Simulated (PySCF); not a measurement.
**Geometry relaxation, with input and output: Si₄H₁₀**

Si₄H₁₀ (tetrasilane), SMILES [SiH3][SiH2][SiH2][SiH3], computed with PBE0-D3(BJ)/def2-SVP geometry optimisation, gas phase (PySCF 2.14.0).

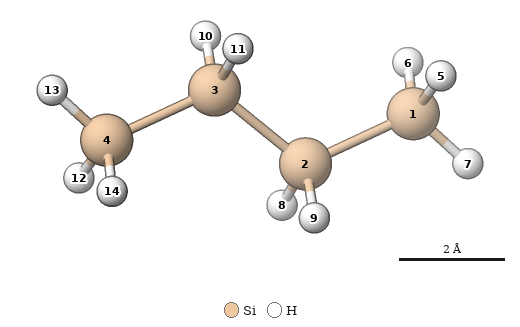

The starting structure (ball-and-stick view, seen at a tilt; atoms are numbered from 1 in the order of the input). Bond lengths as drawn: H–Si 1.47 Å and Si–Si 2.31 to 2.32 Å.

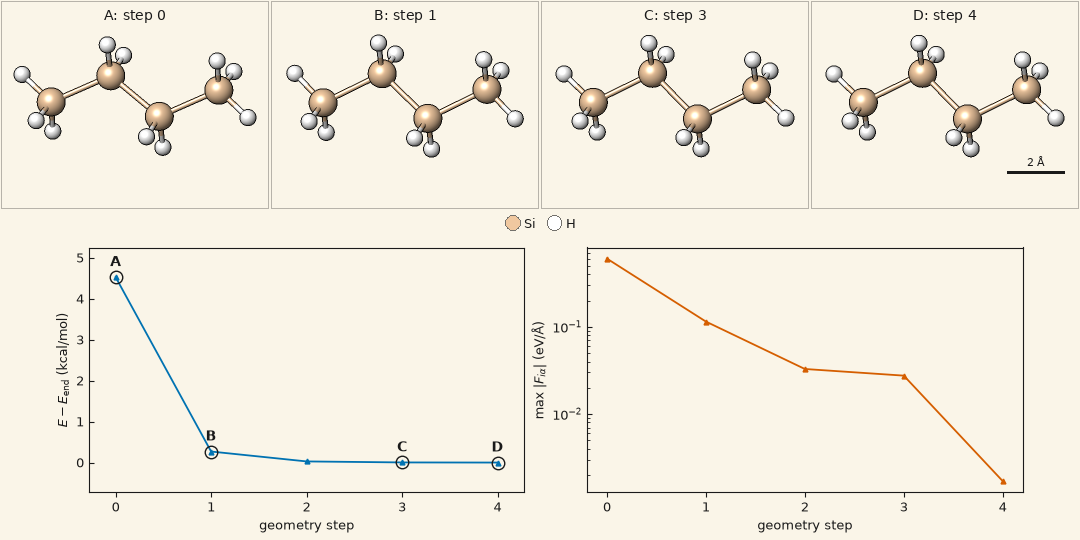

Frames of the relaxation (ball-and-stick view, seen at a tilt) above the curves, on which the letters mark them (steps are counted from 0).

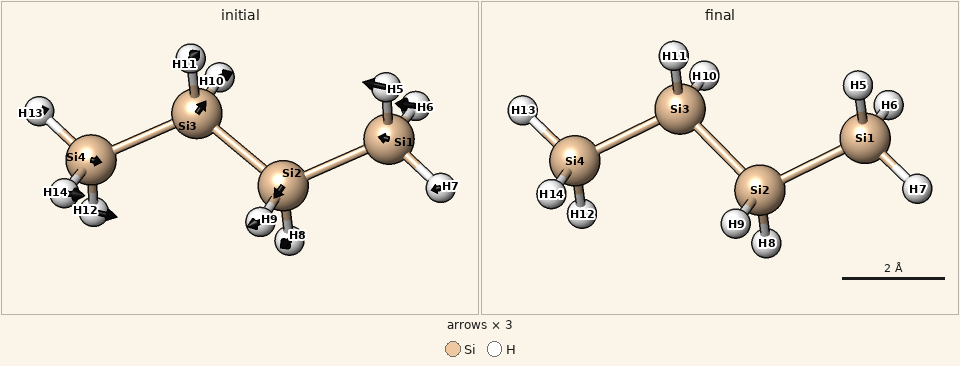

Before (left) and after (right) the relaxation, at one scale (ball-and-stick view, seen at a tilt). The black arrows give the displacements, magnified 3 times. The largest moves after the best rigid fit, 0.17 Å, are those of H5, H6, H12 and H14. By element the largest moves are H 0.17 Å, Si 0.11 Å. Among the contacts that change: Si1–Si2 2.314 → 2.344 Å, Si1–H5 1.466 → 1.496 Å, Si2–Si3 2.324 → 2.346 Å. Among the angles that change: Si1–Si2–Si3 117.9° → 110.1°, H8–Si2–H9 102.6° → 108.2°, Si2–Si1–H7 114.7° → 111.5°. After 4 geometry steps the energy has fallen by 4.53 kcal/mol. The largest force component goes from 0.61 to 0.0017 eV/Å. (Atoms are counted from 1 in the order of the input.)

These pictures come from the run below.

Input:
```
{"job": {"xc": "PBE0", "basis": "def2-SVP", "d3": "d3bj", "grid": 1, "kind": "geom"}, "charge": 0, "multiplicity": 1}
Si     3.027431    -0.227691     0.092920
Si     0.794268    -0.826712     0.191161
Si    -0.793487     0.825602    -0.198498
Si    -3.027301     0.228336    -0.098433
H      3.342005     0.815725     1.072916
H      3.375759     0.314906    -1.223230
H      3.966804    -1.324041     0.345755
H      0.546403    -1.938233    -0.745303
H      0.512874    -1.439981     1.501800
H     -0.514391     1.437406    -1.510219
H     -0.544524     1.937834     0.736397
H     -3.344688    -0.814635    -1.078244
H     -3.966768     1.325495    -0.348880
H     -3.375741    -0.314957     1.217526
```

The first line tells a small driver script what to run in PySCF; the rest is the geometry in Å.

Launch command:
```bash
OMP_NUM_THREADS=1 python <driver script> task.json out
```

Log:
```
step   0  E = -1163.10670075  max force = 0.011821
step   1  E = -1163.11348459  max force = 0.002241
step   2  E = -1163.11386953  max force = 0.000640
step   3  E = -1163.11390839  max force = 0.000536
step   4  E = -1163.11391346  max force = 0.000033
optimisation converged
```

Trajectory as extended XYZ (Å, eV, eV/Å), 5 frames, from step=0 to step=4:
```
14
Properties=species:S:1:pos:R:3:forces:R:3 step=0 energy=-31649.74542
Si    3.0274   -0.2277    0.0929    0.0219   0.2527  -0.0535
Si    0.7943   -0.8267    0.1912   -0.2697  -0.2949   0.0562
Si   -0.7935    0.8256   -0.1985    0.2631   0.2893  -0.0598
Si   -3.0273    0.2283   -0.0984   -0.0276  -0.2538   0.0564
H     3.3420    0.8157    1.0729    0.0003   0.4353   0.4414
H     3.3758    0.3149   -1.2232    0.0150   0.2113  -0.5832
H     3.9668   -1.3240    0.3458    0.1612  -0.6079   0.1355
H     0.5464   -1.9382   -0.7453   -0.0208  -0.2807  -0.4462
H     0.5129   -1.4400    1.5018   -0.0365  -0.0689   0.5268
H    -0.5144    1.4374   -1.5102    0.0385   0.0695  -0.5279
H    -0.5445    1.9378    0.7364    0.0221   0.2853   0.4490
H    -3.3447   -0.8146   -1.0782    0.0011  -0.4318  -0.4412
H    -3.9668    1.3255   -0.3489   -0.1563   0.6055  -0.1359
H    -3.3757   -0.3150    1.2175   -0.0123  -0.2110   0.5826
14
Properties=species:S:1:pos:R:3:forces:R:3 step=1 energy=-31649.93001
Si    2.9634   -0.1903    0.0850    0.0438  -0.0481   0.0140
Si    0.7339   -0.8891    0.2042   -0.0625  -0.1152   0.0221
Si   -0.7339    0.8882   -0.2120    0.0613   0.1143  -0.0226
Si   -2.9637    0.1905   -0.0901   -0.0438   0.0481  -0.0137
H     3.2316    0.8763    1.0956   -0.0193   0.0119   0.0339
H     3.2664    0.3595   -1.2704   -0.0171  -0.0043  -0.0361
H     3.8634   -1.3530    0.3521    0.0545   0.0055  -0.0003
H     0.4851   -1.9947   -0.7759    0.0186   0.0591  -0.0830
H     0.4492   -1.4790    1.5517    0.0154   0.0879   0.0510
H    -0.4506    1.4767   -1.5603   -0.0150  -0.0876  -0.0511
H    -0.4838    1.9947    0.7667   -0.0184  -0.0587   0.0836
H    -3.2339   -0.8753   -1.1011    0.0190  -0.0111  -0.0338
H    -3.8631    1.3542   -0.3552   -0.0543  -0.0063  -0.0001
H    -3.2656   -0.3599    1.2653    0.0176   0.0045   0.0359
14
Properties=species:S:1:pos:R:3:forces:R:3 step=2 energy=-31649.94049
Si    2.9646   -0.2356    0.1031   -0.0075   0.0328  -0.0091
Si    0.7186   -0.9040    0.2086   -0.0034  -0.0237   0.0054
Si   -0.7187    0.9031   -0.2162    0.0032   0.0241  -0.0053
Si   -2.9650    0.2359   -0.1084    0.0079  -0.0329   0.0088
H     3.2149    0.8343    1.1198    0.0008  -0.0166  -0.0227
H     3.2553    0.3142   -1.2586    0.0036  -0.0054   0.0284
H     3.8877   -1.3833    0.3695   -0.0195   0.0140  -0.0026
H     0.4675   -1.9804   -0.8041   -0.0086   0.0069   0.0231
H     0.4252   -1.4559    1.5711   -0.0113  -0.0039  -0.0246
H    -0.4263    1.4540   -1.5794    0.0114   0.0040   0.0247
H    -0.4664    1.9802    0.7955    0.0086  -0.0073  -0.0232
H    -3.2172   -0.8332   -1.1255   -0.0008   0.0164   0.0229
H    -3.8876    1.3843   -0.3731    0.0194  -0.0139   0.0027
H    -3.2543   -0.3145    1.2534   -0.0038   0.0055  -0.0284
14
Properties=species:S:1:pos:R:3:forces:R:3 step=3 energy=-31649.94155
Si    2.9489   -0.2366    0.1080    0.0014  -0.0075   0.0023
Si    0.7063   -0.9125    0.2109    0.0126   0.0276  -0.0074
Si   -0.7064    0.9117   -0.2185   -0.0126  -0.0275   0.0074
Si   -2.9493    0.2368   -0.1135   -0.0015   0.0075  -0.0024
H     3.1962    0.8337    1.1228   -0.0039   0.0020   0.0002
H     3.2423    0.3144   -1.2510   -0.0016   0.0017  -0.0009
H     3.8745   -1.3802    0.3759    0.0043  -0.0012   0.0011
H     0.4494   -1.9855   -0.8016   -0.0062  -0.0052  -0.0005
H     0.4022   -1.4633    1.5698   -0.0080  -0.0051   0.0023
H    -0.4032    1.4617   -1.5779    0.0080   0.0052  -0.0023
H    -0.4484    1.9852    0.7932    0.0062   0.0051   0.0005
H    -3.1984   -0.8328   -1.1285    0.0040  -0.0021  -0.0002
H    -3.8745    1.3810   -0.3798   -0.0043   0.0013  -0.0011
H    -3.2414   -0.3146    1.2456    0.0016  -0.0017   0.0010
14
Properties=species:S:1:pos:R:3:forces:R:3 step=4 energy=-31649.94168
Si    2.9477   -0.2409    0.1155    0.0008  -0.0016   0.0006
Si    0.7042   -0.9133    0.2118    0.0006   0.0011  -0.0006
Si   -0.7043    0.9126   -0.2192   -0.0006  -0.0012   0.0006
Si   -2.9481    0.2411   -0.1211   -0.0008   0.0016  -0.0006
H     3.1907    0.8303    1.1305   -0.0016   0.0005   0.0007
H     3.2430    0.3107   -1.2428    0.0010   0.0001  -0.0007
H     3.8738   -1.3836    0.3859    0.0011  -0.0004   0.0007
H     0.4447   -1.9860   -0.8009    0.0002   0.0007  -0.0015
H     0.3925   -1.4661    1.5685   -0.0017   0.0004   0.0009
H    -0.3933    1.4647   -1.5764    0.0017  -0.0004  -0.0009
H    -0.4439    1.9856    0.7928   -0.0002  -0.0007   0.0016
H    -3.1926   -0.8296   -1.1362    0.0017  -0.0005  -0.0007
H    -3.8739    1.3843   -0.3901   -0.0012   0.0004  -0.0008
H    -3.2422   -0.3110    1.2373   -0.0010  -0.0001   0.0007
```

Key numbers:

- outcome: converged
- total energy: −1163.113913 hartree
- dipole moment: 0.00 D
- point group: C2h
- hardware: 1 CPU thread, shared host
- wall time: 48 s
- peak memory: 0.51 GiB

Hardware used: one thread of Arm Neoverse N1. The machine was shared with other jobs.
